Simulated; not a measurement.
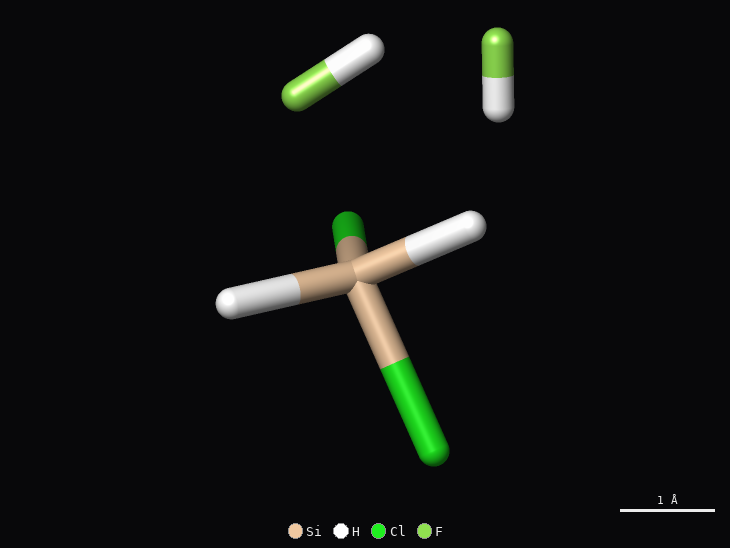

The picture shows the input geometry.

The calculation was set up as follows.

```yaml
crystal:
  periodic: [false, false, false]
  atoms:
    - {symbol: Si, position_ang: [-0.720146, 0.276940, -0.495919]}
    - {symbol: H, position_ang: [-0.516035, -0.286870, 0.823246]}
    - {symbol: Cl, position_ang: [-0.150592, -1.121840, -1.902694]}
    - {symbol: Cl, position_ang: [-2.740567, -0.015549, -0.266359]}
    - {symbol: H, position_ang: [-0.715832, 1.672152, -1.006900]}
    - {symbol: H, position_ang: [1.580222, 0.179478, 0.421292]}
    - {symbol: F, position_ang: [1.282648, 0.732467, -0.243622]}
    - {symbol: H, position_ang: [0.661142, -0.714372, 1.231960]}
    - {symbol: F, position_ang: [1.319060, -0.722407, 1.438996]}
basis:
  gaussian: {orbitals: def2-TZVP}
hamiltonian: {xc: pbe0, dispersion: d4}
relax: {f_tol: 0.005, max_steps: 200}
```

It was started with:

```sh
dft run in.yaml --threads 8 --pin off --events-out ev --progress --plain --max-ram 19148MiB
```

Output (its end):

```
mean field -38411.74954865 eV, -1411.6057594941 hartree, gradient 7.5e-5 eV, S^2 0.000000; 1 other end points of the search recorded, 0 dependent functions left out
the calculation of the forces begins
reference -38411.74957688 eV, -1411.6057605312 hartree; 35, 35 occupied and 162, 162 virtual orbitals, 1292 factors
Total energy: -38411.91428865 eV, -1411.6118135773 hartree
Atom 0 at    -1.255463     0.351316    -0.487100 Å, force    -0.001846     0.000255    -0.000623 eV/Å
Atom 1 at    -1.150261     0.748560     0.923647 Å, force     0.000134     0.000578     0.001321 eV/Å
Atom 2 at    -0.434893    -1.553755    -0.670411 Å, force     0.001962    -0.001669     0.000181 eV/Å
Atom 3 at    -3.230095     0.182212    -0.972063 Å, force    -0.000211     0.000527     0.000092 eV/Å
Atom 4 at    -0.602942     1.225215    -1.470204 Å, force     0.000534     0.000576    -0.000672 eV/Å
Atom 5 at     1.877583     0.472940     0.687030 Å, force     0.000902    -0.002724     0.000799 eV/Å
Atom 6 at     1.480847     1.234182     0.313924 Å, force    -0.001031     0.002132    -0.000752 eV/Å
Atom 7 at     1.288956    -1.487928     0.593484 Å, force    -0.002813    -0.001615    -0.001815 eV/Å
Atom 8 at     2.026169    -1.172742     1.081692 Å, force     0.002369     0.001939     0.001470 eV/Å
Dipole moment:    -0.133979    -0.133919    -0.023293 e Å
```

Timing: the PBE0-D4/def2-TZVP run behind this (9 atoms in its input) took 58 s of wall time on 8 threads of Arm Neoverse V1. The host was shared, so the time is rough. The program was a development build.
